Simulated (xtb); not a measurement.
# CH9AsOSi2 (SMILES C[SiH2]O[SiH2][AsH2]) at GFN0-xTB

What is the vertical singlet–triplet gap of CH9AsOSi2 at GFN0-xTB? 

Program for the calculation: xtb 6.7.1.

18 further runs of the same task are left out: 18 set aside as unsound or not needed.

### Step 1. The molecule

CH9AsOSi2: 14 atoms, total charge 0, spin state singlet. As SMILES, `C[SiH2]O[SiH2][AsH2]`. The shape comes from GFN2-xTB, which is rough for such elements, and wasn't checked as a minimum. This is one conformer, not always the lowest.

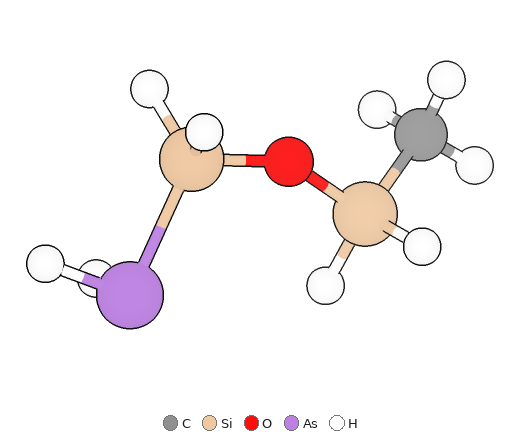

The structure, seen from a chosen angle (carbon grey, silicon light orange, oxygen red, arsenic purple, hydrogen white).

### Step 2. Energy and forces at GFN0-xTB

The input, coord:

```
$coord
     -2.935538356516      1.627980159104      3.828868587411  c
      0.190805646803      1.561140546076      2.092947272068  si
      0.300145200374     -1.074989603255      0.543957664974  o
      1.122931955036     -2.654271520127     -1.963255368135  si
      3.353942617770     -0.023508192990     -4.666470794890  as
     -3.122281092152      0.017272096779      5.088578919347  h
     -3.100492549935      3.330831267265      4.961513734727  h
     -4.526404294532      1.582626732113      2.529757465775  h
      2.366522923130      1.535874907790      3.806229668437  h
      0.396653513559      3.646037584853      0.263314438205  h
      2.682938665437     -4.734803291556     -0.988496838530  h
     -1.275905284825     -3.682055764788     -2.907060183818  h
      0.995186469012      0.919370656892     -5.941733572832  h
      3.551475689577     -2.051543372677     -6.648113198217  h
$end
```

On the command line:

```bash
xtb --gfn0 --grad -- coord > xtb.out 2> xtb.err
```

What it wrote (excerpt; [...] marks lines left out):

```text
* xtb version 6.7.1
[...]
[WARNING] Please study the warnings concerning your input carefully
-1- prog_main_parseArguments: The use of '--gfn0' is discouraged, please use '--gfn 0' next time
########################################################################
[...]
          :  # basis functions                  56          :
[...]
          :  # electrons                        32          :
[...]
 Zeroth order Hamiltonian       ...        0 min,  0.000 sec ( 10.120%)
[...]
         ::                     SUMMARY                     ::
         :::::::::::::::::::::::::::::::::::::::::::::::::::::
         :: total energy             -16.519764982309 Eh    ::
         :: gradient norm              0.024255108166 Eh/a0 ::
         :: HOMO-LUMO gap              4.166544883221 eV    ::
         ::.................................................::
         :: H0 energy                -16.543089959118 Eh    ::
         :: repulsion energy           0.162519157687 Eh    ::
         :: electrostat energy        -0.134976351713 Eh    ::
         :: -> Gsolv                   0.000000000000 Eh    ::
         ::    -> Gsasa                0.000000000000 Eh    ::
         ::    -> Gshift               0.000000000000 Eh    ::
         :: dispersion energy         -0.004217829166 Eh    ::
         :: short-range corr.         -0.000000000000 Eh    ::
         :: add. restraining           0.000000000000 Eh    ::
         :: total charge               0.000000000000 e     ::
         :::::::::::::::::::::::::::::::::::::::::::::::::::::
[...]
        16        2.0000           -0.3981856             -10.8352 (HOMO)
        17                         -0.2450679              -6.6686 (LUMO)
[...]
     #   Z          covCN         q      C6AA      α(0)
     1   6 c        3.651    -0.670    42.530     9.470
     2  14 si       3.561     0.673   132.916    21.415
     3   8 o        1.540    -0.688    27.268     7.057
     4  14 si       3.612     0.584   135.159    21.540
     5  33 as       2.869    -0.119   240.530    28.181
     6   1 h        0.925     0.194     1.132     1.663
     7   1 h        0.925     0.165     1.295     1.779
     8   1 h        0.925     0.189     1.156     1.682
     9   1 h        0.918    -0.093     5.330     3.611
    10   1 h        0.916    -0.102     5.626     3.710
    11   1 h        0.917    -0.086     5.103     3.533
    12   1 h        0.917    -0.088     5.175     3.558
    13   1 h        0.971     0.027     2.628     2.534
    14   1 h        0.971     0.015     2.796     2.613
[...]
     #   Z sym  total        # sym  WBO       # sym  WBO       # sym  WBO
 ---------------------------------------------------------------------------
     1   6 c    3.886 --     2 si   0.976     7 h    0.956     8 h    0.954
                             6 h    0.954
     2  14 si   4.028 --     3 o    1.128     1 c    0.976     9 h    0.889
                            10 h    0.884
     3   8 o    2.326 --     2 si   1.128     4 si   1.110
     4  14 si   3.968 --     3 o    1.110     5 as   0.995    12 h    0.863
                            11 h    0.861
     5  33 as   2.977 --     4 si   0.995    14 h    0.943    13 h    0.939
     6   1 h    0.985 --     1 c    0.954
     7   1 h    0.983 --     1 c    0.956
     8   1 h    0.984 --     1 c    0.954
     9   1 h    0.920 --     2 si   0.889
    10   1 h    0.917 --     2 si   0.884
[...]
          | TOTAL ENERGY              -16.519764982309 Eh   |
          | GRADIENT NORM               0.024255108166 Eh/α |
          | HOMO-LUMO GAP               4.166544883221 eV   |
           -------------------------------------------------
[...]
```

Standard error:

```text
normal termination of xtb
```

Wall time 0.033 s (1 thread of Intel Xeon Platinum 8375C at 2.90GHz (Ice Lake), shared host).

### Step 3. The triplet, same level

The input, xcontrol:

```
$chrg 0
$spin 2
$end
```

The input, mol.xyz:

```xyz
14

C     -1.553420     0.861490     2.026150
Si     0.100970     0.826120     1.107540
O      0.158830    -0.568860     0.287850
Si     0.594230    -1.404580    -1.038910
As     1.774830    -0.012440    -2.469390
H     -1.652240     0.009140     2.692760
H     -1.640710     1.762600     2.625520
H     -2.395270     0.837490     1.338690
H      1.252310     0.812750     2.014170
H      0.209900     1.929400     0.139340
H      1.419750    -2.505550    -0.523090
H     -0.675180    -1.948460    -1.538350
H      0.526630     0.486510    -3.144230
H      1.879360    -1.085630    -3.518030
```

On the command line:

```bash
xtb --gfn 0 -I xcontrol --grad --json -- mol.xyz | tee out.txt
```

What it wrote (excerpt; [...] marks lines left out):

```text
* xtb version 6.7.1
[...]
          :  # basis functions                  56          :
[...]
          :  # electrons                        32          :
[...]
 Zeroth order Hamiltonian       ...        0 min,  0.001 sec ( 14.221%)
[...]
         ::                     SUMMARY                     ::
         :::::::::::::::::::::::::::::::::::::::::::::::::::::
         :: total energy             -16.366750122188 Eh    ::
         :: gradient norm              0.076418693770 Eh/a0 ::
         :: HOMO-LUMO gap              0.149384482981 eV    ::
         ::.................................................::
         :: H0 energy                -16.390075099001 Eh    ::
         :: repulsion energy           0.162519157691 Eh    ::
         :: electrostat energy        -0.134976351713 Eh    ::
         :: -> Gsolv                   0.000000000000 Eh    ::
         ::    -> Gsasa                0.000000000000 Eh    ::
         ::    -> Gshift               0.000000000000 Eh    ::
         :: dispersion energy         -0.004217829166 Eh    ::
         :: short-range corr.         -0.000000000000 Eh    ::
         :: add. restraining           0.000000000000 Eh    ::
         :: total charge              -0.000000000000 e     ::
         :::::::::::::::::::::::::::::::::::::::::::::::::::::
[...]
        17        0.9473           -0.2450679              -6.6686 (HOMO)
        18        0.0527           -0.2395781              -6.5193 (LUMO)
[...]
          | TOTAL ENERGY              -16.366750122188 Eh   |
          | GRADIENT NORM               0.076418693770 Eh/α |
          | HOMO-LUMO GAP               0.149384482981 eV   |
           -------------------------------------------------
[...]
```

Standard error:

```text
normal termination of xtb
```

Run time: 0.034 s. Hardware: 1 thread of Intel Xeon Platinum 8375C at 2.90GHz (Ice Lake), shared host.

### Step 4. Results

At GFN0-xTB:

| quantity | value |
| --- | --- |
| singlet: total energy | -16.51976 Eh |
| singlet: dipole moment | 0.84 D |
| singlet: HOMO energy | -10.84 eV |
| singlet: LUMO energy | -6.67 eV |
| singlet: HOMO–LUMO gap | 4.17 eV |
| singlet: dispersion energy | -11.07 kJ/mol |
| singlet: largest force on an atom | 0.726 eV/Å |
| singlet: mean polarisability (D4 model) | 112.3 bohr³ |
| triplet: total energy | -16.36675 Eh |
| triplet: dipole moment | 2.19 D |
| triplet: HOMO energy (partly filled) | -6.67 eV |
| triplet: LUMO energy | -6.52 eV |
| triplet: dispersion energy | -11.07 kJ/mol |
| triplet: largest force on an atom | 2.706 eV/Å |
| triplet: mean polarisability (D4 model) | 112.3 bohr³ |
| vertical energy of the triplet above the singlet | 4.164 eV |

**Reading.** The method runs without spin polarisation, so open shells lack the exchange term that lowers high spin: such gaps come out too high and can have the wrong sign. The largest force (singlet) is 0.73 eV/Å: the shape isn't a stationary point for this species at this level. At this shape the triplet lies 4.16 eV (402 kJ/mol) above the singlet.
